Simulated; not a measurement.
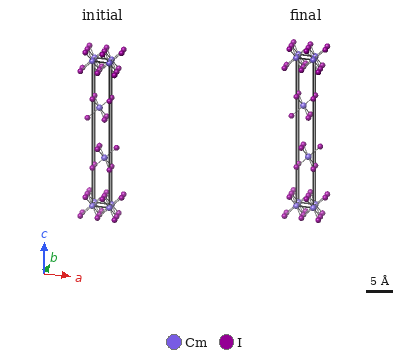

The structure of crystalline CmI$_{2}$ (built on the CdCl2 type) (coarse preliminary run) before (left) and after (right) a relaxation, at one scale.

Style: ball-and-stick. Shown: the conventional cell (3 times the calculation's cell), from a free direction. Lengths and directions refer to the drawn axes.

Case: volume 49.512 Å^3/atom.

Computed with DFT PBE+U, scalar-relativistic, plane waves, PAW.

The input:
```yaml
crystal:
  lattice:
    - [2.0967139907, 1.210538387, 9.7535980736]
    - [-2.0967139907, 1.210538387, 9.7535980736]
    - [0.0, -2.4210767739, 9.7535980736]
  atoms:
    - { symbol: Cm, position: [0.0, 0.0, 0.0], spin: 8.0 }
    - { symbol: I, position: [0.2622942215, 0.2622942215, 0.2622942215] }
    - { symbol: I, position: [0.7377057785, 0.7377057785, 0.7377057785] }
basis:
  ecutwfc: 420
  ecutrho_ratio: 4
kpoints:
  mp_grid: { grid: [6, 6, 6] }
hamiltonian:
  xc: pbe
  hubbard:
    sites:
      - { species: Cm, l: f, u_eff: 4.0, starting_ns: start.occupation_matrices }
    ns_hold: { iters: 6 }
scf:
  occupations: { method: gaussian, width: 0.05 }
  lower_state_search: "off"
output:
  forces: true
  stress: true
  eigenvalues: true
  populations: true
magnetization:
  spin_polarized: true
relax:
  f_tol: 0.01
  max_steps: 40
  cell: { stress_tol: 0.1, fix: [volume] }
```

Question: What changed between the two?

Answer: After 2 accepted moves (3 points after the start) the energy has fallen by 0.9 meV per atom. The largest force component goes from 0.013 to 0.0093 eV/Å. The pressure goes from −0.21 to −0.07 GPa. At 1 point the geometry stayed and the basis and grid were re-selected for the new cell (energy shift of less than 0.05 meV per atom at most each time). The largest moves relative to the cell, 0.012 Å, are those of I2 and I3. I2 goes along +c. Cm stays in place. The drawn cell changes at constant volume: a = b 4.193 → 4.148 Å (−1.1 %), c 29.261 → 29.911 Å (+2.2 %). The space group stays R-3m (No. 166). The run may lie on a higher electronic state than the lowest, so the end point isn't shown to be the ground-state structure. The run took roughly 4 core-minutes on a shared host.
